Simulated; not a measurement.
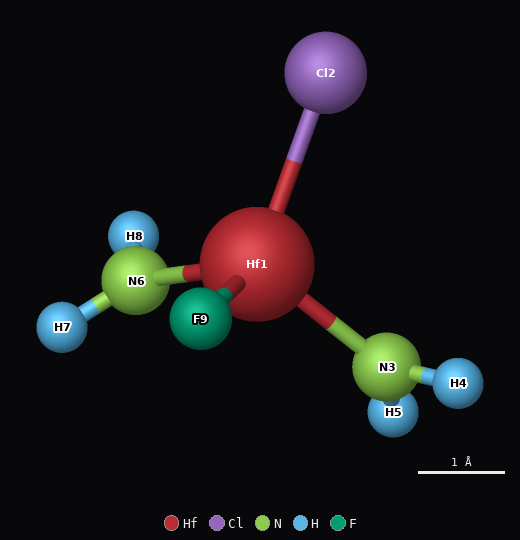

Figure 1. The starting structure (ball-and-stick view, seen at a tilt; atoms are numbered from 1 in the order of the input). Sticks mark near contacts. Bond lengths as drawn: Cl–Hf 2.39 Å, F–Hf 1.93 Å, Hf–N 2.03 Å and H–N 1.03 Å.

# Run report: HfN$_{2}$H$_{4}$ClF, molecular dynamics (part 1 of 2)

- system: HfN$_{2}$H$_{4}$ClF
- method: RKS PBE-D4/def2-SVP

It belongs to a series of runs on one base structure; here: dynamics from the start. Figures and captions count atoms from 1; the log counts them from 0 in places.

## Input file
```yaml
crystal:
  periodic: [false, false, false]
  atoms:
    - { symbol: Hf, position_ang: [-0.009184, 0.011001, 0.022312] }
    - { symbol: Cl, position_ang: [0.131179, 0.064621, 2.406765] }
    - { symbol: "N", position_ang: [1.8754, 0.02699, -0.734171] }
    - { symbol: H, position_ang: [2.544427, -0.747117, -0.632613] }
    - { symbol: H, position_ang: [2.324238, 0.768069, -1.282638] }
    - { symbol: "N", position_ang: [-0.884457, 1.697224, -0.68197] }
    - { symbol: H, position_ang: [-1.564018, 1.757012, -1.450001] }
    - { symbol: H, position_ang: [-0.797007, 2.62963, -0.258709] }
    - { symbol: F, position_ang: [-0.923878, -1.54743, -0.649974] }
basis:
  gaussian: { orbitals: def2-SVP }
hamiltonian:
  xc: pbe
  dispersion: d4
md:
  timestep: 0.5
  n_steps: 166
  ensemble: nvt_langevin
  temperature: 500.0
  initial_velocities: maxwell_boltzmann
  seed: 595596
  friction: 0.01
```

Hardware: 4 threads of Arm Neoverse V1, 24 GiB of memory available, shared host.

Command:
```bash
dft run input.yaml --threads 4 --pin off --max-ram 5120MiB --backend cpu --events-out ev --progress --plain --runs-dir out
```

## Output
```
Engine: dft, aarch64-unknown-linux-gnu
Functional definition: PBE
  parameter kappa = 0.804
  parameter beta = 0.06672455060314922
  exchange = pbe_x(kappa = kappa, mu = beta*pi^2/3)
  correlation = pbe_c(beta = beta)
1233 factors; their error is unknown
mean field evaluation 1: about -19560.5778 eV, gradient 9.7e1 eV
mean field evaluation 2: about -19425.5104 eV, gradient 2.4e2 eV
mean field evaluation 4: about -19578.5523 eV, gradient 1.7e1 eV
mean field evaluation 8: about -19579.2847 eV, gradient 1.6e-1 eV
mean field evaluation 16: about -19579.1867 eV, gradient 1.9e-3 eV
mean field -19579.18665658 eV, -719.5218383798 hartree, gradient 7.4e-5 eV, S^2 0.000000; 0 other end points of the search recorded, 0 dependent functions left out
the calculation of the forces begins
reference -19579.18673629 eV, -719.5218413094 hartree; 28, 28 occupied and 84, 84 virtual orbitals, 1233 factors
md step     0: t =     0.00 fs  T =   444.4 K  F+E_penalty+E_count = -19579.36435017 eV  E_kin = 0.517040 eV  (28 SCF iters)
these checks for a lower state are left out or cut short: starts, cluster_reference, orbital_swaps, neighbouring_geometries, increment
1233 factors; their error is unknown
mean field -19579.18111376 eV, -719.5216346851 hartree, gradient 1.6e-5 eV, S^2 0.000000; 0 other end points of the search recorded, 0 dependent functions left out
the calculation of the forces begins
reference -19579.18119347 eV, -719.5216376144 hartree; 28, 28 occupied and 84, 84 virtual orbitals, 1233 factors
md step     1: t =     0.50 fs  T =   444.9 K  F+E_penalty+E_count = -19579.35874161 eV  E_kin = 0.517541 eV  (31 SCF iters, 3 dispersion substeps)
[... from here on the SCF iterations and repeated set-up lines of each step are left out, up to the last step ...]
md step     2: t =     1.00 fs  T =   467.4 K  F+E_penalty+E_count = -19579.34214552 eV  E_kin = 0.543755 eV  (31 SCF iters, 3 dispersion substeps)
md step     3: t =     1.50 fs  T =   449.0 K  F+E_penalty+E_count = -19579.31834496 eV  E_kin = 0.522393 eV  (30 SCF iters, 3 dispersion substeps)
md step     4: t =     2.00 fs  T =   428.0 K  F+E_penalty+E_count = -19579.29654742 eV  E_kin = 0.497872 eV  (30 SCF iters, 3 dispersion substeps)
md step     5: t =     2.50 fs  T =   415.0 K  F+E_penalty+E_count = -19579.28525179 eV  E_kin = 0.482823 eV  (31 SCF iters, 3 dispersion substeps)
md step     6: t =     3.00 fs  T =   402.7 K  F+E_penalty+E_count = -19579.28709030 eV  E_kin = 0.468473 eV  (29 SCF iters, 3 dispersion substeps)
md step     7: t =     3.50 fs  T =   422.7 K  F+E_penalty+E_count = -19579.29648031 eV  E_kin = 0.491747 eV  (32 SCF iters, 3 dispersion substeps)
md step     8: t =     4.00 fs  T =   428.9 K  F+E_penalty+E_count = -19579.30520416 eV  E_kin = 0.498970 eV  (32 SCF iters, 3 dispersion substeps)
md step     9: t =     4.50 fs  T =   437.7 K  F+E_penalty+E_count = -19579.30719106 eV  E_kin = 0.509173 eV  (32 SCF iters, 3 dispersion substeps)
md step    10: t =     5.00 fs  T =   414.5 K  F+E_penalty+E_count = -19579.29865366 eV  E_kin = 0.482249 eV  (31 SCF iters, 3 dispersion substeps)
md step    11: t =     5.50 fs  T =   412.0 K  F+E_penalty+E_count = -19579.28039882 eV  E_kin = 0.479286 eV  (32 SCF iters, 3 dispersion substeps)
md step    12: t =     6.00 fs  T =   415.1 K  F+E_penalty+E_count = -19579.25733734 eV  E_kin = 0.482936 eV  (32 SCF iters, 3 dispersion substeps)
md step    13: t =     6.50 fs  T =   405.0 K  F+E_penalty+E_count = -19579.23648765 eV  E_kin = 0.471107 eV  (31 SCF iters, 3 dispersion substeps)
md step    14: t =     7.00 fs  T =   389.7 K  F+E_penalty+E_count = -19579.22066351 eV  E_kin = 0.453349 eV  (31 SCF iters, 3 dispersion substeps)
md step    15: t =     7.50 fs  T =   411.1 K  F+E_penalty+E_count = -19579.21219954 eV  E_kin = 0.478213 eV  (31 SCF iters, 3 dispersion substeps)
md step    16: t =     8.00 fs  T =   390.0 K  F+E_penalty+E_count = -19579.21279346 eV  E_kin = 0.453712 eV  (31 SCF iters, 3 dispersion substeps)
md step    17: t =     8.50 fs  T =   410.3 K  F+E_penalty+E_count = -19579.21561541 eV  E_kin = 0.477284 eV  (30 SCF iters, 3 dispersion substeps)
md step    18: t =     9.00 fs  T =   419.4 K  F+E_penalty+E_count = -19579.21554321 eV  E_kin = 0.487951 eV  (51 SCF iters, 3 dispersion substeps)
md step    19: t =     9.50 fs  T =   427.5 K  F+E_penalty+E_count = -19579.21016974 eV  E_kin = 0.497277 eV  (31 SCF iters, 3 dispersion substeps)
md step    20: t =    10.00 fs  T =   398.1 K  F+E_penalty+E_count = -19579.19843899 eV  E_kin = 0.463151 eV  (32 SCF iters, 3 dispersion substeps)
md step    21: t =    10.50 fs  T =   396.0 K  F+E_penalty+E_count = -19579.18209797 eV  E_kin = 0.460688 eV  (32 SCF iters, 3 dispersion substeps)
md step    22: t =    11.00 fs  T =   400.1 K  F+E_penalty+E_count = -19579.16017189 eV  E_kin = 0.465440 eV  (32 SCF iters, 3 dispersion substeps)
md step    23: t =    11.50 fs  T =   354.1 K  F+E_penalty+E_count = -19579.13592973 eV  E_kin = 0.411918 eV  (31 SCF iters, 3 dispersion substeps)
md step    24: t =    12.00 fs  T =   357.3 K  F+E_penalty+E_count = -19579.11495862 eV  E_kin = 0.415654 eV  (31 SCF iters, 3 dispersion substeps)
md step    25: t =    12.50 fs  T =   369.6 K  F+E_penalty+E_count = -19579.10030118 eV  E_kin = 0.429994 eV  (31 SCF iters, 3 dispersion substeps)
md step    26: t =    13.00 fs  T =   357.9 K  F+E_penalty+E_count = -19579.09224075 eV  E_kin = 0.416393 eV  (31 SCF iters, 3 dispersion substeps)
md step    27: t =    13.50 fs  T =   351.8 K  F+E_penalty+E_count = -19579.08957563 eV  E_kin = 0.409209 eV  (32 SCF iters, 3 dispersion substeps)
md step    28: t =    14.00 fs  T =   345.3 K  F+E_penalty+E_count = -19579.08883383 eV  E_kin = 0.401739 eV  (31 SCF iters, 3 dispersion substeps)
md step    29: t =    14.50 fs  T =   378.1 K  F+E_penalty+E_count = -19579.08490204 eV  E_kin = 0.439908 eV  (32 SCF iters, 3 dispersion substeps)
md step    30: t =    15.00 fs  T =   374.5 K  F+E_penalty+E_count = -19579.07181950 eV  E_kin = 0.435661 eV  (32 SCF iters, 3 dispersion substeps)
md step    31: t =    15.50 fs  T =   357.7 K  F+E_penalty+E_count = -19579.05044275 eV  E_kin = 0.416088 eV  (32 SCF iters, 3 dispersion substeps)
md step    32: t =    16.00 fs  T =   336.2 K  F+E_penalty+E_count = -19579.02832127 eV  E_kin = 0.391084 eV  (32 SCF iters, 3 dispersion substeps)
md step    33: t =    16.50 fs  T =   308.4 K  F+E_penalty+E_count = -19579.01247834 eV  E_kin = 0.358826 eV  (32 SCF iters, 3 dispersion substeps)
md step    34: t =    17.00 fs  T =   309.2 K  F+E_penalty+E_count = -19579.00719538 eV  E_kin = 0.359742 eV  (32 SCF iters, 3 dispersion substeps)
md step    35: t =    17.50 fs  T =   313.6 K  F+E_penalty+E_count = -19579.01260042 eV  E_kin = 0.364873 eV  (32 SCF iters, 3 dispersion substeps)
md step    36: t =    18.00 fs  T =   346.8 K  F+E_penalty+E_count = -19579.02407190 eV  E_kin = 0.403437 eV  (32 SCF iters, 3 dispersion substeps)
md step    37: t =    18.50 fs  T =   340.2 K  F+E_penalty+E_count = -19579.03374936 eV  E_kin = 0.395722 eV  (32 SCF iters, 3 dispersion substeps)
md step    38: t =    19.00 fs  T =   337.9 K  F+E_penalty+E_count = -19579.03897976 eV  E_kin = 0.393127 eV  (33 SCF iters, 3 dispersion substeps)
md step    39: t =    19.50 fs  T =   330.3 K  F+E_penalty+E_count = -19579.04241262 eV  E_kin = 0.384285 eV  (32 SCF iters, 3 dispersion substeps)
md step    40: t =    20.00 fs  T =   324.3 K  F+E_penalty+E_count = -19579.04136576 eV  E_kin = 0.377272 eV  (33 SCF iters, 3 dispersion substeps)
md step    41: t =    20.50 fs  T =   300.8 K  F+E_penalty+E_count = -19579.03629103 eV  E_kin = 0.349916 eV  (32 SCF iters, 3 dispersion substeps)
md step    42: t =    21.00 fs  T =   304.7 K  F+E_penalty+E_count = -19579.02964905 eV  E_kin = 0.354504 eV  (32 SCF iters, 3 dispersion substeps)
md step    43: t =    21.50 fs  T =   300.8 K  F+E_penalty+E_count = -19579.01996328 eV  E_kin = 0.349917 eV  (31 SCF iters, 3 dispersion substeps)
md step    44: t =    22.00 fs  T =   296.5 K  F+E_penalty+E_count = -19579.00982171 eV  E_kin = 0.344942 eV  (31 SCF iters, 3 dispersion substeps)
md step    45: t =    22.50 fs  T =   290.2 K  F+E_penalty+E_count = -19579.00630486 eV  E_kin = 0.337604 eV  (31 SCF iters, 3 dispersion substeps)
md step    46: t =    23.00 fs  T =   315.3 K  F+E_penalty+E_count = -19579.00811000 eV  E_kin = 0.366810 eV  (32 SCF iters, 3 dispersion substeps)
md step    47: t =    23.50 fs  T =   335.4 K  F+E_penalty+E_count = -19579.01076413 eV  E_kin = 0.390186 eV  (32 SCF iters, 3 dispersion substeps)
md step    48: t =    24.00 fs  T =   342.9 K  F+E_penalty+E_count = -19579.01456252 eV  E_kin = 0.398874 eV  (32 SCF iters, 3 dispersion substeps)
md step    49: t =    24.50 fs  T =   341.2 K  F+E_penalty+E_count = -19579.01584307 eV  E_kin = 0.396952 eV  (32 SCF iters, 3 dispersion substeps)
md step    50: t =    25.00 fs  T =   343.5 K  F+E_penalty+E_count = -19579.01350049 eV  E_kin = 0.399655 eV  (32 SCF iters, 3 dispersion substeps)
md step    51: t =    25.50 fs  T =   344.8 K  F+E_penalty+E_count = -19579.00833605 eV  E_kin = 0.401144 eV  (50 SCF iters, 3 dispersion substeps)
md step    52: t =    26.00 fs  T =   320.4 K  F+E_penalty+E_count = -19579.00274177 eV  E_kin = 0.372683 eV  (32 SCF iters, 3 dispersion substeps)
md step    53: t =    26.50 fs  T =   304.4 K  F+E_penalty+E_count = -19579.00215344 eV  E_kin = 0.354174 eV  (31 SCF iters, 3 dispersion substeps)
md step    54: t =    27.00 fs  T =   283.4 K  F+E_penalty+E_count = -19579.00524640 eV  E_kin = 0.329689 eV  (32 SCF iters, 3 dispersion substeps)
md step    55: t =    27.50 fs  T =   292.5 K  F+E_penalty+E_count = -19579.01031485 eV  E_kin = 0.340257 eV  (32 SCF iters, 3 dispersion substeps)
md step    56: t =    28.00 fs  T =   328.8 K  F+E_penalty+E_count = -19579.01793008 eV  E_kin = 0.382564 eV  (31 SCF iters, 3 dispersion substeps)
md step    57: t =    28.50 fs  T =   339.3 K  F+E_penalty+E_count = -19579.02829511 eV  E_kin = 0.394752 eV  (31 SCF iters, 3 dispersion substeps)
md step    58: t =    29.00 fs  T =   351.1 K  F+E_penalty+E_count = -19579.04361572 eV  E_kin = 0.408479 eV  (32 SCF iters, 3 dispersion substeps)
md step    59: t =    29.50 fs  T =   375.9 K  F+E_penalty+E_count = -19579.06254664 eV  E_kin = 0.437309 eV  (32 SCF iters, 3 dispersion substeps)
md step    60: t =    30.00 fs  T =   361.5 K  F+E_penalty+E_count = -19579.08115404 eV  E_kin = 0.420586 eV  (32 SCF iters, 3 dispersion substeps)
md step    61: t =    30.50 fs  T =   376.0 K  F+E_penalty+E_count = -19579.09626122 eV  E_kin = 0.437381 eV  (32 SCF iters, 3 dispersion substeps)
md step    62: t =    31.00 fs  T =   399.7 K  F+E_penalty+E_count = -19579.10154442 eV  E_kin = 0.464971 eV  (31 SCF iters, 3 dispersion substeps)
md step    63: t =    31.50 fs  T =   393.0 K  F+E_penalty+E_count = -19579.09662608 eV  E_kin = 0.457194 eV  (32 SCF iters, 3 dispersion substeps)
md step    64: t =    32.00 fs  T =   408.5 K  F+E_penalty+E_count = -19579.08832119 eV  E_kin = 0.475249 eV  (30 SCF iters, 3 dispersion substeps)
md step    65: t =    32.50 fs  T =   406.6 K  F+E_penalty+E_count = -19579.08580813 eV  E_kin = 0.473065 eV  (31 SCF iters, 3 dispersion substeps)
md step    66: t =    33.00 fs  T =   374.8 K  F+E_penalty+E_count = -19579.08967472 eV  E_kin = 0.435979 eV  (31 SCF iters, 3 dispersion substeps)
md step    67: t =    33.50 fs  T =   387.0 K  F+E_penalty+E_count = -19579.09360017 eV  E_kin = 0.450218 eV  (32 SCF iters, 3 dispersion substeps)
md step    68: t =    34.00 fs  T =   358.5 K  F+E_penalty+E_count = -19579.09114491 eV  E_kin = 0.417066 eV  (32 SCF iters, 3 dispersion substeps)
md step    69: t =    34.50 fs  T =   324.5 K  F+E_penalty+E_count = -19579.07916504 eV  E_kin = 0.377548 eV  (32 SCF iters, 3 dispersion substeps)
md step    70: t =    35.00 fs  T =   320.6 K  F+E_penalty+E_count = -19579.06116541 eV  E_kin = 0.372936 eV  (31 SCF iters, 3 dispersion substeps)
md step    71: t =    35.50 fs  T =   328.3 K  F+E_penalty+E_count = -19579.03994805 eV  E_kin = 0.381967 eV  (31 SCF iters, 3 dispersion substeps)
md step    72: t =    36.00 fs  T =   283.5 K  F+E_penalty+E_count = -19579.01758954 eV  E_kin = 0.329823 eV  (31 SCF iters, 3 dispersion substeps)
md step    73: t =    36.50 fs  T =   278.0 K  F+E_penalty+E_count = -19578.99908238 eV  E_kin = 0.323377 eV  (31 SCF iters, 3 dispersion substeps)
md step    74: t =    37.00 fs  T =   290.9 K  F+E_penalty+E_count = -19578.98579384 eV  E_kin = 0.338393 eV  (31 SCF iters, 3 dispersion substeps)
md step    75: t =    37.50 fs  T =   306.4 K  F+E_penalty+E_count = -19578.97856635 eV  E_kin = 0.356458 eV  (31 SCF iters, 3 dispersion substeps)
md step    76: t =    38.00 fs  T =   321.4 K  F+E_penalty+E_count = -19578.97593243 eV  E_kin = 0.373955 eV  (30 SCF iters, 3 dispersion substeps)
md step    77: t =    38.50 fs  T =   348.3 K  F+E_penalty+E_count = -19578.97713947 eV  E_kin = 0.405173 eV  (31 SCF iters, 3 dispersion substeps)
md step    78: t =    39.00 fs  T =   365.9 K  F+E_penalty+E_count = -19578.98347523 eV  E_kin = 0.425643 eV  (31 SCF iters, 3 dispersion substeps)
md step    79: t =    39.50 fs  T =   355.0 K  F+E_penalty+E_count = -19578.98839196 eV  E_kin = 0.413025 eV  (30 SCF iters, 3 dispersion substeps)
md step    80: t =    40.00 fs  T =   356.2 K  F+E_penalty+E_count = -19578.99104950 eV  E_kin = 0.414435 eV  (30 SCF iters, 3 dispersion substeps)
md step    81: t =    40.50 fs  T =   372.8 K  F+E_penalty+E_count = -19578.99570564 eV  E_kin = 0.433662 eV  (31 SCF iters, 3 dispersion substeps)
md step    82: t =    41.00 fs  T =   369.8 K  F+E_penalty+E_count = -19578.99899945 eV  E_kin = 0.430151 eV  (31 SCF iters, 3 dispersion substeps)
md step    83: t =    41.50 fs  T =   357.3 K  F+E_penalty+E_count = -19579.00024966 eV  E_kin = 0.415658 eV  (30 SCF iters, 3 dispersion substeps)
md step    84: t =    42.00 fs  T =   340.7 K  F+E_penalty+E_count = -19579.00247008 eV  E_kin = 0.396374 eV  (50 SCF iters, 3 dispersion substeps)
md step    85: t =    42.50 fs  T =   366.5 K  F+E_penalty+E_count = -19579.00589449 eV  E_kin = 0.426408 eV  (31 SCF iters, 3 dispersion substeps)
md step    86: t =    43.00 fs  T =   375.3 K  F+E_penalty+E_count = -19579.00862432 eV  E_kin = 0.436598 eV  (30 SCF iters, 3 dispersion substeps)
md step    87: t =    43.50 fs  T =   388.0 K  F+E_penalty+E_count = -19579.00780555 eV  E_kin = 0.451421 eV  (30 SCF iters, 3 dispersion substeps)
md step    88: t =    44.00 fs  T =   405.4 K  F+E_penalty+E_count = -19579.00057580 eV  E_kin = 0.471564 eV  (30 SCF iters, 3 dispersion substeps)
md step    89: t =    44.50 fs  T =   395.5 K  F+E_penalty+E_count = -19578.98549098 eV  E_kin = 0.460048 eV  (30 SCF iters, 3 dispersion substeps)
md step    90: t =    45.00 fs  T =   368.3 K  F+E_penalty+E_count = -19578.96370572 eV  E_kin = 0.428481 eV  (30 SCF iters, 3 dispersion substeps)
md step    91: t =    45.50 fs  T =   349.6 K  F+E_penalty+E_count = -19578.94023685 eV  E_kin = 0.406682 eV  (30 SCF iters, 3 dispersion substeps)
md step    92: t =    46.00 fs  T =   318.0 K  F+E_penalty+E_count = -19578.92166302 eV  E_kin = 0.369933 eV  (30 SCF iters, 3 dispersion substeps)
md step    93: t =    46.50 fs  T =   309.4 K  F+E_penalty+E_count = -19578.91158955 eV  E_kin = 0.359940 eV  (30 SCF iters, 3 dispersion substeps)
md step    94: t =    47.00 fs  T =   303.9 K  F+E_penalty+E_count = -19578.90898994 eV  E_kin = 0.353590 eV  (30 SCF iters, 3 dispersion substeps)
md step    95: t =    47.50 fs  T =   349.1 K  F+E_penalty+E_count = -19578.91436795 eV  E_kin = 0.406166 eV  (30 SCF iters, 3 dispersion substeps)
md step    96: t =    48.00 fs  T =   390.6 K  F+E_penalty+E_count = -19578.92567007 eV  E_kin = 0.454410 eV  (30 SCF iters, 3 dispersion substeps)
md step    97: t =    48.50 fs  T =   386.8 K  F+E_penalty+E_count = -19578.93974418 eV  E_kin = 0.449954 eV  (30 SCF iters, 3 dispersion substeps)
md step    98: t =    49.00 fs  T =   427.6 K  F+E_penalty+E_count = -19578.95403074 eV  E_kin = 0.497440 eV  (30 SCF iters, 3 dispersion substeps)
md step    99: t =    49.50 fs  T =   447.6 K  F+E_penalty+E_count = -19578.96454489 eV  E_kin = 0.520718 eV  (30 SCF iters, 3 dispersion substeps)
md step   100: t =    50.00 fs  T =   474.7 K  F+E_penalty+E_count = -19578.97017206 eV  E_kin = 0.552245 eV  (30 SCF iters, 3 dispersion substeps)
md step   101: t =    50.50 fs  T =   459.3 K  F+E_penalty+E_count = -19578.96982330 eV  E_kin = 0.534277 eV  (30 SCF iters, 3 dispersion substeps)
md step   102: t =    51.00 fs  T =   483.0 K  F+E_penalty+E_count = -19578.96813977 eV  E_kin = 0.561842 eV  (29 SCF iters, 3 dispersion substeps)
md step   103: t =    51.50 fs  T =   488.2 K  F+E_penalty+E_count = -19578.97101821 eV  E_kin = 0.567989 eV  (30 SCF iters, 3 dispersion substeps)
md step   104: t =    52.00 fs  T =   483.6 K  F+E_penalty+E_count = -19578.97853419 eV  E_kin = 0.562559 eV  (30 SCF iters, 3 dispersion substeps)
md step   105: t =    52.50 fs  T =   481.7 K  F+E_penalty+E_count = -19578.98952225 eV  E_kin = 0.560379 eV  (30 SCF iters, 3 dispersion substeps)
md step   106: t =    53.00 fs  T =   479.7 K  F+E_penalty+E_count = -19579.00191926 eV  E_kin = 0.558038 eV  (30 SCF iters, 3 dispersion substeps)
md step   107: t =    53.50 fs  T =   516.9 K  F+E_penalty+E_count = -19579.01079468 eV  E_kin = 0.601289 eV  (30 SCF iters, 3 dispersion substeps)
md step   108: t =    54.00 fs  T =   522.5 K  F+E_penalty+E_count = -19579.00915373 eV  E_kin = 0.607844 eV  (32 SCF iters, 3 dispersion substeps)
md step   109: t =    54.50 fs  T =   508.3 K  F+E_penalty+E_count = -19578.99339268 eV  E_kin = 0.591319 eV  (31 SCF iters, 3 dispersion substeps)
md step   110: t =    55.00 fs  T =   477.9 K  F+E_penalty+E_count = -19578.96706121 eV  E_kin = 0.555978 eV  (31 SCF iters, 3 dispersion substeps)
md step   111: t =    55.50 fs  T =   452.1 K  F+E_penalty+E_count = -19578.94048475 eV  E_kin = 0.525932 eV  (31 SCF iters, 3 dispersion substeps)
md step   112: t =    56.00 fs  T =   427.0 K  F+E_penalty+E_count = -19578.92567780 eV  E_kin = 0.496746 eV  (31 SCF iters, 3 dispersion substeps)
md step   113: t =    56.50 fs  T =   442.5 K  F+E_penalty+E_count = -19578.92264139 eV  E_kin = 0.514758 eV  (31 SCF iters, 3 dispersion substeps)
md step   114: t =    57.00 fs  T =   448.7 K  F+E_penalty+E_count = -19578.92485843 eV  E_kin = 0.521997 eV  (31 SCF iters, 3 dispersion substeps)
md step   115: t =    57.50 fs  T =   485.6 K  F+E_penalty+E_count = -19578.93281772 eV  E_kin = 0.564876 eV  (31 SCF iters, 3 dispersion substeps)
md step   116: t =    58.00 fs  T =   493.6 K  F+E_penalty+E_count = -19578.94577343 eV  E_kin = 0.574179 eV  (31 SCF iters, 3 dispersion substeps)
md step   117: t =    58.50 fs  T =   520.0 K  F+E_penalty+E_count = -19578.95892104 eV  E_kin = 0.604953 eV  (51 SCF iters, 3 dispersion substeps)
md step   118: t =    59.00 fs  T =   541.9 K  F+E_penalty+E_count = -19578.96564892 eV  E_kin = 0.630370 eV  (31 SCF iters, 3 dispersion substeps)
md step   119: t =    59.50 fs  T =   535.6 K  F+E_penalty+E_count = -19578.96036752 eV  E_kin = 0.623057 eV  (30 SCF iters, 3 dispersion substeps)
md step   120: t =    60.00 fs  T =   521.6 K  F+E_penalty+E_count = -19578.94207911 eV  E_kin = 0.606804 eV  (30 SCF iters, 3 dispersion substeps)
md step   121: t =    60.50 fs  T =   485.5 K  F+E_penalty+E_count = -19578.91293992 eV  E_kin = 0.564809 eV  (31 SCF iters, 3 dispersion substeps)
md step   122: t =    61.00 fs  T =   445.2 K  F+E_penalty+E_count = -19578.88259958 eV  E_kin = 0.517956 eV  (31 SCF iters, 3 dispersion substeps)
md step   123: t =    61.50 fs  T =   438.5 K  F+E_penalty+E_count = -19578.86809713 eV  E_kin = 0.510107 eV  (31 SCF iters, 3 dispersion substeps)
md step   124: t =    62.00 fs  T =   434.1 K  F+E_penalty+E_count = -19578.87613672 eV  E_kin = 0.505014 eV  (32 SCF iters, 3 dispersion substeps)
```

Cost: the PBE-D4/def2-SVP dynamics run behind this (9 atoms in its input) took 3.7 min of wall time on 4 threads of Arm Neoverse V1. The machine was shared, so the time is rough. The program was a development build.
